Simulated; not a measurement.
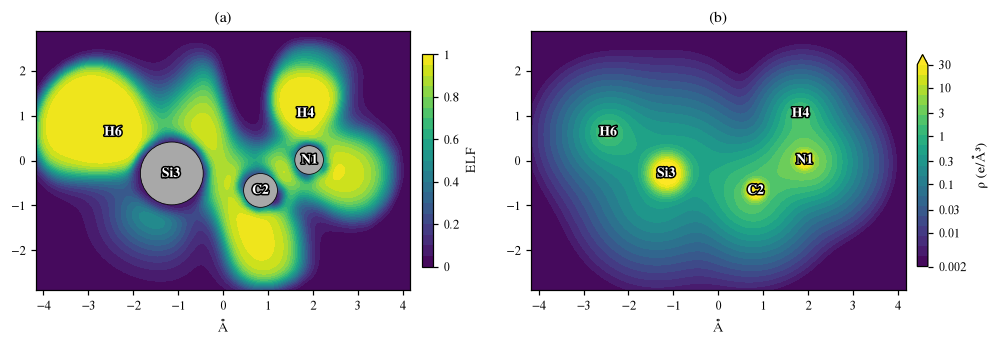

Figure. CH4NSi (charge −1). (a) ELF; (b) electron density on the plane of atoms N1, C2 and Si3. Grey discs cover the atomic cores in the ELF map.

The highest occupied orbital lies above zero, a sign that basis and functional describe the outermost electron poorly.

Method: RKS revPBE-D4/6-31G*.

```xyz
7

N    -0.9871   -1.9667    0.3180
C    -0.0289   -1.2102   -0.0570
Si    0.3550    0.7638   -0.1132
H    -1.8339   -1.5028    0.7099
H     0.7569    0.8562   -1.5844
H     0.0409    2.3275    0.1098
H     1.6970    0.7322    0.6169
```

Question: Describe what can be read from this map.

Answer:
- Atoms in the plane: N, C, Si and H.
- C–N (1.28 Å): ρ at the midpoint is about 2.7 e/Å³; the ELF peaks at about 0.90 between the atoms; localised, covalent bonding.
- C–Si (2.01 Å): the density is about 0.66 e/Å³ at the midpoint; the ELF peaks at about 0.90 between the atoms: a covalent bond.
- N–H (1.04 Å): the density is about 2.6 e/Å³ at the midpoint; the ELF climbs to about 1 towards the hydrogen, as it does in any bond to H; a covalent bond by its length.
- The ELF also peaks beside C2 and N1, away from the bonds: lone-pair regions.

Cost: the revPBE-D4/6-31G* relaxation behind this (7 atoms in its input) took 19 s on one thread of Arm Neoverse N1. Launch command: `dft run input.yaml --threads 1 --pin off --max-ram 2048MiB --backend cpu --events-out ev --progress --plain --runs-dir out`. The host was shared, and the program was a development build.
